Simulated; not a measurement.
# The 1T-NiSe2 monolayer under a gate

How does the 1T-NiSe2 monolayer take up charge from its gate?

Calculated with an electronic-structure code; plane-wave DFT, PBE-D3(BJ), built-in PAW.

### 1. Starting point

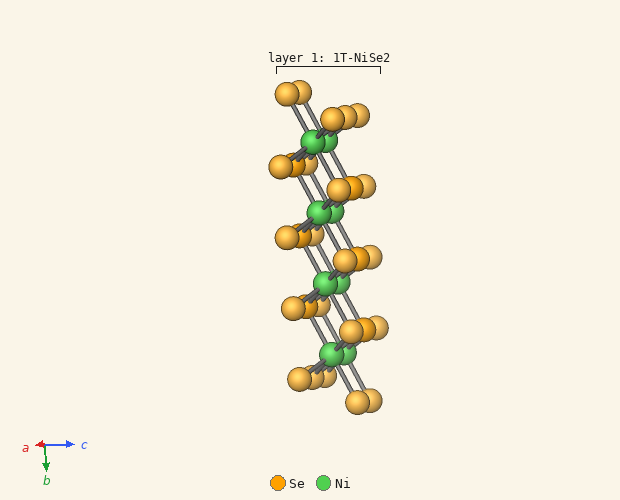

The starting structure, seen from the side, with the c axis across the page (selenium orange, nickel green). 1×3×1 cells are drawn. Some periodic images of atoms are drawn too.

The cell holds 3 atoms: 2 Se and 1 Ni. Its edges and angles: a = 3.550 Å, b = 3.550 Å, c = 35.441 Å, α = 90.0°, β = 90.0°, γ = 120.0°. Vacuum lies along c.

As a file:

```cif
data_structure
_symmetry_space_group_name_H-M 'P 1'
_symmetry_Int_Tables_number 1
_cell_length_a 3.5500
_cell_length_b 3.5500
_cell_length_c 35.4415
_cell_angle_alpha 90.000
_cell_angle_beta 90.000
_cell_angle_gamma 120.000
_cell_volume 386.81
loop_
_atom_site_label
_atom_site_type_symbol
_atom_site_fract_x
_atom_site_fract_y
_atom_site_fract_z
_atom_site_occupancy
Se1 Se 0.66667 0.33333 0.46838 1
Ni2 Ni 0.00000 0.00000 0.50000 1
Se3 Se 0.33333 0.66667 0.53162 1
```

### 2. Relaxation

The starting cell is a guess, so the in-plane lattice and the atoms are relaxed first, with the slab cut off from its images along the normal.

input.yaml

```yaml
crystal:
  lattice:
    - [3.55, 0.0, 0.0]
    - [-1.775, 3.0743901834, 0.0]
    - [0.0, 0.0, 35.4414840308]
  atoms:
    - { symbol: Se, position: [0.6666666667, 0.3333333333, 0.4683776781] }
    - { symbol: Ni, position: [0.0, 0.0, 0.5] }
    - { symbol: Se, position: [0.3333333333, 0.6666666667, 0.5316223219] }
  periodic: [true, true, false]
kpoints:
  mp_grid: { grid: [12, 12, 1] }
hamiltonian:
  xc: pbe
  dispersion: d3bj
scf:
  occupations: { method: fermi_dirac, width: 0.05 }
  convergence: { dr2_threshold: 1.0e-09 }
relax:
  f_tol: 0.004
  max_steps: 90
  cell: {}
output:
  write_potential: true
  write_density: true
  volumetric_format: npy
```

On the command line:

```
> dft run input.yaml --threads 4 --pin off --max-ram 16384MiB --backend cpu --events-out ev --progress --plain --runs-dir out
```

Numbers of over 12 decimals in the logs are rounded to 6 here.

What it wrote:

```text
Warning: relax.cell: scf.convergence.dr2_threshold = 1e-9 eV is looser than the 2.00194948056e-10 eV advised for a relaxation that steers and ends on the stress (1e-10 eV for each atom of the cell: 3, times the square of relax.cell.stress_2d_tol = 0.05 N/m over 12.2 Å (the atoms' height at the walk's start and 5 Å past either face), 4.084e-2 GPa, over a crystal's default 0.05). What an SCF threshold leaves in a stress goes as its square root, and in the free energy as the threshold itself, and one threshold admits the most on a small cell: [figures from the program's tests cut] Set scf.convergence.dr2_threshold to 2.00194948056e-10 eV or tighter. [rest of the remark cut]
Engine: dft, x86_64-unknown-linux-gnu
Pseudopotentials: kind: paw
Pseudopotential: Se, paw, valence charge 16, recommended cutoff 420 eV (normal), Se.paw
Pseudopotential: Ni, paw, valence charge 18, recommended cutoff 420 eV (normal), Ni.paw
Functional definition: PBE
  parameter kappa = 0.804
  parameter beta = 0.066725
  exchange = pbe_x(kappa = kappa, mu = beta*pi^2/3)
  correlation = pbe_c(beta = beta)
Crystal: 3 atoms, lattice volume = 386.811 Å³
Basis set: ecut = 420 eV, 7481 PW (Γ), exchange–correlation on 48×48×480 points (8 copies of the dense FFT grid, shifted against one another)
Bands: 30, of which v1, the nominal top of the filled ones, is band 25 counted from 1 (24 counted from 0)
Symmetry: 12 space group operations
Space group: P-3m1 (ITA 164), of the structure as read, at distance tolerance 7.3e-5 Å
k-points: 19 of 144
Non-local potential: Se, projectors of the file, l = 0: 2, l = 1: 2, l = 2: 3, l = 3: 1
Non-local potential: Ni, projectors of the file, l = 0: 3, l = 1: 2, l = 2: 3, l = 3: 1
PAW form: soft (Blöchl's): semilocal exchange-correlation on the pseudo side does not see the compensation charge
PAW one-centre angular grid: Se, 590 points (default); XC on 64 Gauss nodes
PAW one-centre angular grid: Ni, 590 points (default); XC on 64 Gauss nodes
Initial density: superposition of atomic densities (neutral atoms: chi_scale 0, normalization atom), corrected by the library's trained network
Initial wavefunctions: pseudopotential atomic-orbital guess
Functional: x = pbe(κ = 0.804, μ = 0.219515), c = pbe(β = 0.066725)
SCF iter   1: F=—  HF=-16779.263462 eV  |F-HF|=—  |Δ(HF+E_count)|=         —  Δρ=3.42e-3  dr2=3.68e-2  ethr=1.77e-3  ⟨swp⟩=13.4  Hψ=3531  notcnv=0
preconditioner: auto → LDOS  [insulator: Δε(μ)=0.393 eV  Ē_g=8.981 eV  σ=0.050 eV  W_gap=0.96  n_scr=20 (ndim 8)  ℏωp=8.9 eV  f_vac=0.829  D(μ)=0.10/eV (n_scr^D=2)  ε∞_Penn≈2.0  β→1.0]
SCF iter   2: F=—  HF=-16779.268568 eV  |F-HF|=—  |Δ(HF+E_count)|=   5.11e-3  Δρ=7.91e-3  dr2=1.81e-1  ethr=7.35e-5  ⟨swp⟩=4.2  Hψ=1606  notcnv=0
SCF iter   3: F=—  HF=-16779.256038 eV  |F-HF|=—  |Δ(HF+E_count)|=   1.25e-2  Δρ=2.78e-3  dr2=2.26e-2  ethr=7.35e-5  ⟨swp⟩=3.6  Hψ=1317  notcnv=0
SCF iter   4: F=—  HF=-16779.253999 eV  |F-HF|=—  |Δ(HF+E_count)|=   2.04e-3  Δρ=2.97e-4  dr2=2.91e-4  ethr=4.52e-5  ⟨swp⟩=2.9  Hψ=953  notcnv=0
SCF iter   5: F=—  HF=-16779.253873 eV  |F-HF|=—  |Δ(HF+E_count)|=   1.27e-4  Δρ=2.40e-4  dr2=1.35e-4  ethr=5.82e-7  ⟨swp⟩=3.0  Hψ=964  notcnv=0
SCF iter   6: F=—  HF=-16779.253853 eV  |F-HF|=—  |Δ(HF+E_count)|=   1.93e-5  Δρ=4.73e-5  dr2=4.58e-6  ethr=2.70e-7  ⟨swp⟩=2.9  Hψ=816  notcnv=0
SCF iter   7: F=—  HF=-16779.253910 eV  |F-HF|=—  |Δ(HF+E_count)|=   5.65e-5  Δρ=7.21e-5  dr2=1.63e-5  ethr=9.16e-9  ⟨swp⟩=3.5  Hψ=1316  notcnv=0
SCF iter   8: F=—  HF=-16779.253908 eV  |F-HF|=—  |Δ(HF+E_count)|=   1.56e-6  Δρ=7.67e-6  dr2=2.14e-7  ethr=9.16e-9  ⟨swp⟩=3.2  Hψ=939  notcnv=0
SCF iter   9: F=—  HF=-16779.253908 eV  |F-HF|=—  |Δ(HF+E_count)|=   1.44e-7  Δρ=6.66e-7  dr2=3.46e-9  ethr=4.29e-10  ⟨swp⟩=2.8  Hψ=931  notcnv=0
SCF iter  10: F=-16779.253908 eV  HF=-16779.253908 eV  |F-HF|=7.35e-10  |Δ(HF+E_count)|=   9.84e-9  Δρ=1.26e-7  dr2=4.21e-11  ethr=2.00e-12  ⟨swp⟩=12.5  Hψ=4539  notcnv=0
SCF 1 converged in 10 iterations: F = -16779.253908 eV  dr2 = 4.21e-11
  greatest PAW one-centre occupation: 1.000 electrons in one spin orbital (limit 2), on the Ni atom at site 1 (counted from 0), in its partial waves of l = 1
relax step   1: F+E_penalty+E_count = -16779.25390828 eV  Δ(F+E_penalty+E_count) = +0.000e0 eV  max|allowed force component| = 1.262e0 eV/Å  Δτ_max = 0.0000 Å  P = +1.935 N/m  Ω = 386.811 Å³  fix = [c, alpha, beta]  reactions: c +0.000 N/m  (10 SCF iters, accepted)
Crystal: 3 atoms, lattice volume = 373.921 Å³
Basis set: ecut = 420 eV, 7277 PW (Γ), exchange–correlation on 48×48×480 points (8 copies of the dense FFT grid, shifted against one another)
Initial density: handed on by an earlier stage of this run
Initial wavefunctions: those handed on with the density
iter 1 solved again at ethr=8.96e-5 eV; its pass at ethr=3.10e-3 eV (dr2=4.48e-2 eV) is discarded
SCF iter   1: F=—  HF=-16779.406890 eV  |F-HF|=—  |Δ(HF+E_count)|=         —  Δρ=5.67e-3  dr2=4.64e-2  ethr=8.96e-5  ⟨swp⟩=3.0  Hψ=3797  notcnv=0
preconditioner: auto → LDOS  [metal: Δε(μ)=0.097 eV  Ē_g=8.802 eV  σ=0.050 eV  W_gap=0.39  n_scr=22 (ndim 8)  ℏωp=9.0 eV  f_vac=0.820  D(μ)=0.60/eV (n_scr^D=6)  β→1.0]
SCF iter   2: F=—  HF=-16779.413919 eV  |F-HF|=—  |Δ(HF+E_count)|=   7.03e-3  Δρ=7.41e-3  dr2=1.44e-1  ethr=8.96e-5  ⟨swp⟩=3.2  Hψ=1203  notcnv=0  recentre
SCF iter   3: F=—  HF=-16779.402611 eV  |F-HF|=—  |Δ(HF+E_count)|=   1.13e-2  Δρ=3.29e-3  dr2=2.62e-2  ethr=8.96e-5  ⟨swp⟩=3.5  Hψ=1391  notcnv=0  defer=1
SCF iter   4: F=—  HF=-16779.400513 eV  |F-HF|=—  |Δ(HF+E_count)|=   2.10e-3  Δρ=3.39e-4  dr2=3.85e-4  ethr=5.23e-5  ⟨swp⟩=2.2  Hψ=894  notcnv=0  defer=1
SCF iter   5: F=—  HF=-16779.400494 eV  |F-HF|=—  |Δ(HF+E_count)|=   1.92e-5  Δρ=9.40e-5  dr2=2.79e-5  ethr=7.70e-7  ⟨swp⟩=3.1  Hψ=1208  notcnv=0  defer=1
SCF iter   6: F=—  HF=-16779.400507 eV  |F-HF|=—  |Δ(HF+E_count)|=   1.35e-5  Δρ=1.70e-5  dr2=1.19e-6  ethr=5.58e-8  ⟨swp⟩=3.3  Hψ=1109  notcnv=0  defer=1
SCF iter   7: F=—  HF=-16779.400536 eV  |F-HF|=—  |Δ(HF+E_count)|=   2.93e-5  Δρ=2.87e-6  dr2=4.10e-8  ethr=2.39e-9  ⟨swp⟩=3.2  Hψ=1071  notcnv=0  defer=1
SCF iter   8: F=—  HF=-16779.400537 eV  |F-HF|=—  |Δ(HF+E_count)|=   6.22e-7  Δρ=2.61e-6  dr2=1.77e-8  ethr=8.21e-11  ⟨swp⟩=3.1  Hψ=1196  notcnv=0  defer=1
SCF iter   9: F=—  HF=-16779.400537 eV  |F-HF|=—  |Δ(HF+E_count)|=   2.23e-7  Δρ=6.17e-7  dr2=1.18e-9  ethr=3.53e-11  ⟨swp⟩=2.3  Hψ=795  notcnv=0  defer=1
SCF iter  10: F=-16779.400537 eV  HF=-16779.400537 eV  |F-HF|=4.63e-9  |Δ(HF+E_count)|=   1.09e-9  Δρ=1.10e-7  dr2=3.50e-11  ethr=2.00e-12  ⟨swp⟩=10.4  Hψ=3912  notcnv=0
[...]
SCF iter   2: F=—  HF=-16779.401251 eV  |F-HF|=—  |Δ(HF+E_count)|=   1.82e-5  Δρ=7.46e-5  dr2=9.23e-6  ethr=1.52e-7  ⟨swp⟩=2.3  Hψ=1110  notcnv=0
SCF iter   3: F=—  HF=-16779.401247 eV  |F-HF|=—  |Δ(HF+E_count)|=   4.20e-6  Δρ=2.57e-5  dr2=1.89e-6  ethr=1.85e-8  ⟨swp⟩=3.0  Hψ=1203  notcnv=0
SCF iter   4: F=—  HF=-16779.401277 eV  |F-HF|=—  |Δ(HF+E_count)|=   3.05e-5  Δρ=2.14e-5  dr2=1.01e-6  ethr=3.77e-9  ⟨swp⟩=3.0  Hψ=1230  notcnv=0
SCF iter   5: F=—  HF=-16779.401277 eV  |F-HF|=—  |Δ(HF+E_count)|=   2.04e-7  Δρ=3.60e-6  dr2=1.26e-7  ethr=2.02e-9  ⟨swp⟩=2.2  Hψ=750  notcnv=0
SCF iter   6: F=—  HF=-16779.401277 eV  |F-HF|=—  |Δ(HF+E_count)|=   7.07e-8  Δρ=1.22e-6  dr2=9.28e-9  ethr=2.52e-10  ⟨swp⟩=3.3  Hψ=1026  notcnv=0
SCF iter   7: F=—  HF=-16779.401277 eV  |F-HF|=—  |Δ(HF+E_count)|=   4.86e-8  Δρ=7.39e-7  dr2=2.58e-9  ethr=1.86e-11  ⟨swp⟩=3.3  Hψ=1263  notcnv=0
SCF iter   8: F=-16779.401277 eV  HF=-16779.401277 eV  |F-HF|=6.18e-10  |Δ(HF+E_count)|=   1.22e-8  Δρ=2.30e-7  dr2=1.60e-10  ethr=2.00e-12  ⟨swp⟩=10.8  Hψ=3856  notcnv=0
SCF 3 converged in 8 iterations: F = -16779.401277 eV  dr2 = 1.60e-10
relax step   3: F+E_penalty+E_count = -16779.40127707 eV  Δ(F+E_penalty+E_count) = -7.399e-4 eV  max|allowed force component| = 1.693e-2 eV/Å  Δτ_max = 0.0083 Å  P = -0.042 N/m  Ω = 374.360 Å³  energy of the carried Pulay correction = +2.810e-4 eV  fix = [c, alpha, beta]  reactions: c -0.000 N/m  (8 SCF iters, accepted)
[...]
relax step   4: F+E_penalty+E_count = -16779.40130456 eV  Δ(F+E_penalty+E_count) = -2.749e-5 eV  max|allowed force component| = 3.701e-4 eV/Å  Δτ_max = 0.0020 Å  P = -0.001 N/m  Ω = 374.465 Å³  energy of the carried Pulay correction = +2.786e-4 eV  fix = [c, alpha, beta]  reactions: c -0.000 N/m  (6 SCF iters, accepted)
Initial wavefunctions: pseudopotential atomic-orbital guess (no wavefunctions were taken with the density)
iter 1 solved again at ethr=3.96e-7 eV; its pass at ethr=3.10e-3 eV (dr2=1.98e-4 eV) is discarded
SCF iter   1: F=—  HF=-16779.400991 eV  |F-HF|=—  |Δ(HF+E_count)|=         —  Δρ=1.10e-5  dr2=7.91e-8  ethr=3.96e-7  ⟨swp⟩=5.9  Hψ=5421  notcnv=0
eigensolver tolerance schedule: the retry pair's looser diagonalisation over-reported the residual by 2505.88 of it (diagonalisation noise at 0.47 of the residual, at the tolerance the schedule requests for it); recorded, not acted on — ethr = c·dr2/N_el stays at c = 1.0e-1
preconditioner: auto → LDOS  [metal: Δε(μ)=0.092 eV  Ē_g=8.823 eV  σ=0.050 eV  W_gap=0.37  n_scr=22 (ndim 8)  ℏωp=9.0 eV  f_vac=0.821  D(μ)=0.61/eV (n_scr^D=6)  β→1.0]
SCF iter   2: F=—  HF=-16779.401045 eV  |F-HF|=—  |Δ(HF+E_count)|=   5.42e-5  Δρ=6.56e-5  dr2=1.13e-5  ethr=1.58e-10  ⟨swp⟩=5.1  Hψ=1941  notcnv=0
SCF iter   3: F=—  HF=-16779.401043 eV  |F-HF|=—  |Δ(HF+E_count)|=   2.24e-6  Δρ=3.70e-5  dr2=3.92e-6  ethr=1.58e-10  ⟨swp⟩=4.0  Hψ=1384  notcnv=0
SCF iter   4: F=—  HF=-16779.401044 eV  |F-HF|=—  |Δ(HF+E_count)|=   8.27e-7  Δρ=1.02e-5  dr2=2.68e-7  ethr=1.58e-10  ⟨swp⟩=3.0  Hψ=1236  notcnv=0
SCF iter   5: F=—  HF=-16779.401044 eV  |F-HF|=—  |Δ(HF+E_count)|=   1.76e-7  Δρ=2.05e-6  dr2=1.29e-8  ethr=1.58e-10  ⟨swp⟩=2.5  Hψ=930  notcnv=0
SCF iter   6: F=—  HF=-16779.401044 eV  |F-HF|=—  |Δ(HF+E_count)|=   5.22e-8  Δρ=7.38e-7  dr2=1.38e-9  ethr=2.58e-11  ⟨swp⟩=2.1  Hψ=745  notcnv=0
iter 7 met the thresholds in force, and the SCF goes on: an eigenvalue changes by 2.16 meV, over its tolerance of 1.05 meV (output.eigenvalues, Limitations)
SCF iter   7: F=-16779.401044 eV  HF=-16779.401044 eV  |F-HF|=5.49e-10  |Δ(HF+E_count)|=   5.86e-9  Δρ=1.53e-7  dr2=5.57e-11  ethr=2.00e-12  ⟨swp⟩=16.9  Hψ=4560  notcnv=0
iter 8 met the thresholds in force, and the SCF goes on: an eigenvalue changes by 1.86 meV, over its tolerance of 1.00 meV (output.eigenvalues, Limitations)
SCF iter   8: F=-16779.401044 eV  HF=-16779.401044 eV  |F-HF|=5.13e-10  |Δ(HF+E_count)|=  1.64e-10  Δρ=9.81e-9  dr2=2.15e-13  ethr=1.00e-12  ⟨swp⟩=8.0  Hψ=3295  notcnv=0
Mixer restart at iter 8: flushing history
SCF iter   9: F=-16779.401044 eV  HF=-16779.401044 eV  |F-HF|=5.82e-11  |Δ(HF+E_count)|=  3.31e-10  Δρ=4.22e-8  dr2=7.39e-12  ethr=1.00e-12  ⟨swp⟩=6.8  Hψ=3042  notcnv=0
SCF 5 converged in 9 iterations: F = -16779.401044 eV  dr2 = 7.39e-12
relax step   5: F+E_penalty+E_count = -16779.40104392 eV  Δ(F+E_penalty+E_count) = +2.606e-4 eV  max|allowed force component| = 4.936e-4 eV/Å  Δτ_max = 0.0000 Å  P = +0.000 N/m  Ω = 374.465 Å³  fix = [c, alpha, beta]  reactions: c +0.000 N/m  stress off target by 3.84e-4 N/m on what of the cell is left free  SCF on the basis re-selected at this cell (its energy is not comparable with the rows above)  (9 SCF iters)
basis re-selected at this cell: Δ(F+E_penalty+E_count) = +2.606e-4 eV, ΔP = +0.001 N/m vs the last step (what re-selecting the basis moved, of the pressure what is left beyond the Pulay correction that the steps carried, after the strain that the cell walked since its last selection, with what the two solves' SCF thresholds leave and, on support functions, any second-order correction that the steps lacked; it is no m [...]
SCF converged after 9 iterations
an eigenvalue changed by more than its tolerance at an iteration that met the thresholds in force, so the SCF went on 2 times, its first undamped step at iteration 8: the last check found none over its tolerance
Free energy (F): -16779.401044 eV
Harris-Foulkes:  -16779.401044 eV  (|F-HF|=5.82e-11)
Internal energy: -16779.395370 eV  (E = F + TS)
E sigma→0 (E₀):  -16779.398207 eV
Entropy (-TS):   -0.005674 eV (-1.891 meV/atom)
Fermi energy:    -4.898147 eV
--- Per-component energies (eV) ---
  E_band       = -1911.208635
  E_kinetic    = 518.601209
  E_local      = -171273.849735  (includes V_loc(G=0)·N_el)
  E_nonlocal   = -556.568281
  E_hartree    = 84896.025355
  E_xc         = -292.927115
  E_vxc        = -305.325587  (∫ρ·V_xc dr)
  E_paw        = -5451.647632  (= ΣΔE_a)
  E_vpaw       = -86.115860  (= ΣTr[D̂ρ^β])
  E_aug_tail   = -0.000647  (compensation charges beyond the density's cutoff)
  E_ewald      = 75381.767301
  E_disp       = -0.795825  (pairwise vdW)
  E_smearing   = -0.005674  (= −TS)
  E_closure    = -0.000000  (closes the sum)
  Σ components = -16779.401044   (vs F -16779.401044, Δ=0.00e0)
--- Forces (eV/Å), atoms counted from 1 ---
  atom   1  Se     0.00000000     0.00000000    -0.00049356
  atom   2  Ni     0.00000000     0.00000000     0.00000000
  atom   3  Se    -0.00000000    -0.00000000     0.00049356
  max |Σ_I F_I| component: 1.16e-18 eV/Å
--- 2D stress c σ (N/m, compression-positive) ---
        0.000384      -0.000000      -0.000000
       -0.000000       0.000384      -0.000000
       -0.000000      -0.000000       0.000000
  P = ½ c Tr σ = 0.0004 N/m
--- Band table (eV; the first three rows and the last of 19) ---
  k-point 0: bands = [... 21 lower, -6.6972, -5.9858, -4.9026, -4.9026, -3.3440, -3.3440, -0.7186, -0.3831, ... 1 higher]
  k-point 1: bands = [... 21 lower, -6.7773, -5.8549, -5.3038, -5.0233, -3.7658, -3.3903, -0.5578, -0.2766, ... 1 higher]
  k-point 2: bands = [... 21 lower, -7.0127, -5.9761, -5.5450, -5.3630, -4.5669, -3.4747, -0.1862, 0.0073, ... 1 higher]
  k-point 18: bands = [... 21 lower, -8.1355, -7.3307, -6.6589, -6.6589, -4.4982, -4.4982, 1.0163, 2.7156, ... 1 higher]
  the weakly bound empty levels are not read free of the cell's end (no_gap_told)
--- Relaxed structure (4 steps of the walk, 4 accepted, 1 SCFs on fresh bases) ---
  F+E_penalty+E_count = -16779.40104392 eV   max|allowed force component| = 4.936e-4 eV/Å   (the final SCF, on the basis selected at the relaxed cell)
  cell:  # Å, volume = 374.4653 Å³
    - [3.492887, 0.0, 0]
    - [-1.746443, 3.024929, 0]
    - [0, 0, 35.4414840308]
  atoms:
    - { symbol: Se, position: [0.666667, 0.333333, 0.464487] }
    - { symbol: Ni, position: [0, 0, 0.5] }
    - { symbol: Se, position: [0.333333, 0.666667, 0.535513] }
```

Wall time 14 s (4 threads of Intel Xeon Platinum 8559C (Emerald Rapids), shared host); peak memory 0.85 GiB; 51 s of CPU time.

This run has no spin polarisation, although Ni can carry a moment.

The steps of the relaxation:

```
step  energy less that of the first step (eV)  largest force component (eV/Å)  volume (Å³)
   1                                   0.0000                          1.2618       386.81
   2                                  -0.1466                          0.0851       373.92
   3                                  -0.1474                          0.0169       374.36
   4                                  -0.1474                          0.0004       374.47
  5*                                  -0.1471                          0.0005       374.47
```

Relaxation steps marked * repeat the geometry before them on a plane-wave basis chosen anew for their cell, so energy and pressure can jump there.

Forces are held to the 12 operations that the run works with; a distortion that breaks them can't arise in this run.

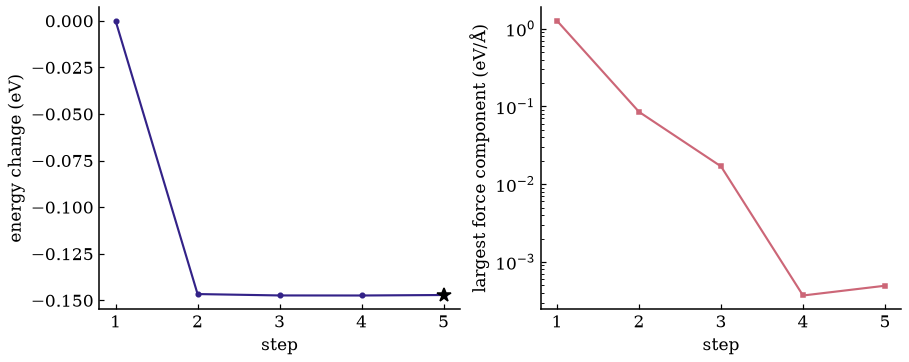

Energy and largest force along the relaxation. Stars mark steps on a basis chosen anew.

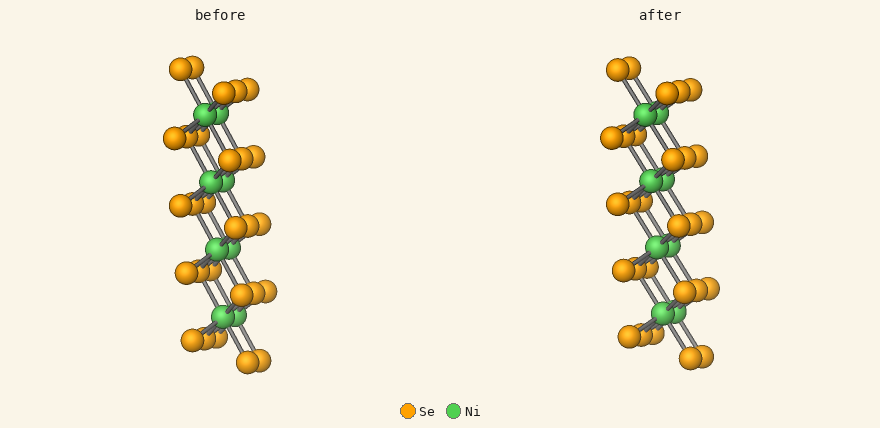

Before and after, at one scale.

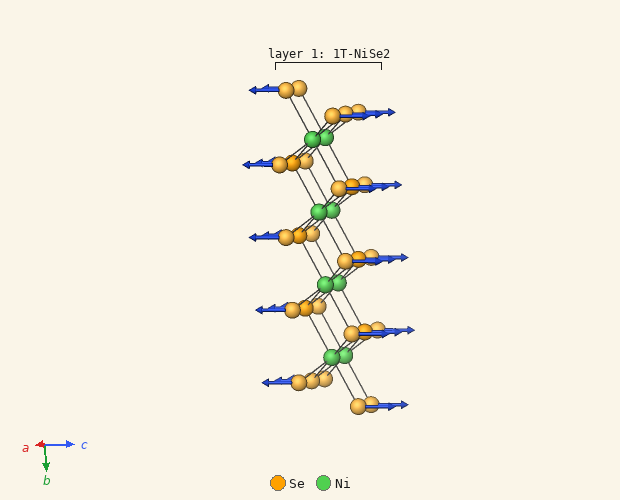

Displacements in the relaxation, exaggerated, measured against the changing cell; the longest in the cell stands for 0.14 Å. 1×3×1 cells are drawn. Some periodic images of atoms are drawn too.

```csv
cell as run,before,after,change
a (Å),3.550,3.493,-1.6 %
b (Å),3.550,3.493,-1.6 %
```

The atoms that moved most (Å, along periodic axes as changes of fractional coordinates times the final cell, across vacuum about the mean position):

```csv
atom,dx,dy,dz,length
Se3,0.000,0.000,0.138,0.138
Se1,0.000,0.000,-0.138,0.138
```

Final coordinates:

```xyz
3
Lattice="3.4929 0.0000 0.0000 -1.7464 3.0249 0.0000 0.0000 0.0000 35.4415" Properties=species:S:1:pos:R:3
Se    1.7464    1.0083   16.4621
Ni    0.0000    0.0000   17.7207
Se    0.0000    2.0166   18.9794
```

Numbers from this step:

```yaml
energy_at_zero_smearing: -16779.3982 eV
```

The lattice constant a goes from 3.550 to 3.493 Å.

(Part 1 of 3 ends here.)

[Logs are printed without paths, hosts, clocks, repeated set-up lines and the standing remarks that a program may print on its own settings, such as how far it seeks lower states.]

[Hosts, paths, dates, database ids (printed as entryN), source tags and the programs' standing remarks are cut or masked in the printed files.]

[Maps of the electrostatic potential energy from the program leave out the sawtooth potential of an applied field or a dipole correction, so their vacuum need not be flat; planar profiles and work functions include it.]
